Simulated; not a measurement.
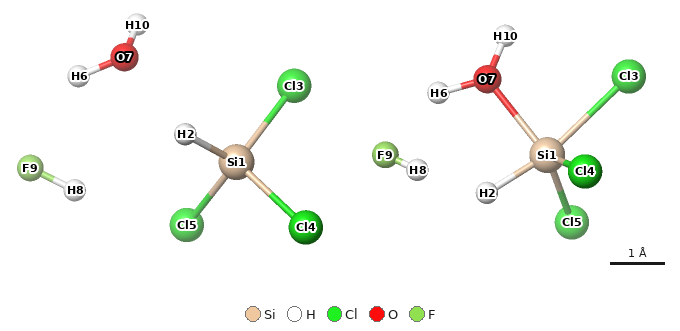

Two geometries of SiH$_{4}$OCl$_{3}$F (started from a transition state, displaced along its imaginary mode), drawn at one scale. One is the start of a relaxation, the other its converged end. A ball-and-stick model, seen at a tilt.

The calculation used RKS PBE0-D4/def2-TZVP. (force threshold 0.005 eV/Å; at most 200 steps)

Q: Which geometry has the lower energy?

A: The left one is the relaxed one. The atom that moves furthest after the best rigid fit is H2 (1.79 Å). Largest moves by element: H 1.79 Å, Cl 1.60 Å, F 0.91 Å, Si 0.79 Å, O 0.60 Å. Some distances before and after: Si1–O7 1.845 → 3.004 Å, H8–F9 0.695 → 0.933 Å, Si1–Cl3 2.191 → 2.027 Å, Si1–H2 1.376 → 1.461 Å. Bonds break, among them: Si1–O7 (1.84 → 3.00 Å). Among the angles between lasting bonds that change: H2–Si1–Cl3 168.4° → 113.8°, H2–Si1–Cl4 89.7° → 108.8°, H2–Si1–Cl5 92.3° → 111.0°. The energy falls by 99.2 kcal/mol in 37 accepted moves (39 points after the start). Largest force component: 32 eV/Å at the start, 0.0035 eV/Å at the end. The line search rejected the trial steps at points 4, 24 of the run, counted from 0.

The PBE0-D4/def2-TZVP run behind this (10 atoms in its input) needed 2.1 min (wall time) on 8 threads of Arm Neoverse V1. The command was `dft run in.yaml --threads 8 --pin off --events-out ev --progress --plain --max-ram 19148MiB`. The host was shared, and the program was a development build.
